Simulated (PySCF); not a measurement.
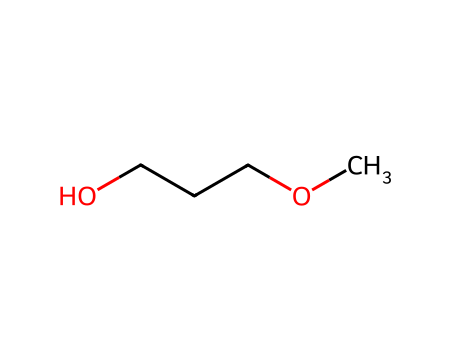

The picture comes from a calculation with PySCF.

Transcribe the drawing into SMILES.

Answer. COCCCO

What is the molecular formula?

Answer. C4H10O2.

An optimisation with PBE0-D3(BJ)/def2-SVP gave a structure of which point group?

Answer. C1. Other conformers may differ.

Timing: the PBE0-D3(BJ)/def2-SVP geometry optimisation behind this (16 atoms in its input) took 45 s of wall time on one thread (processor not recorded).
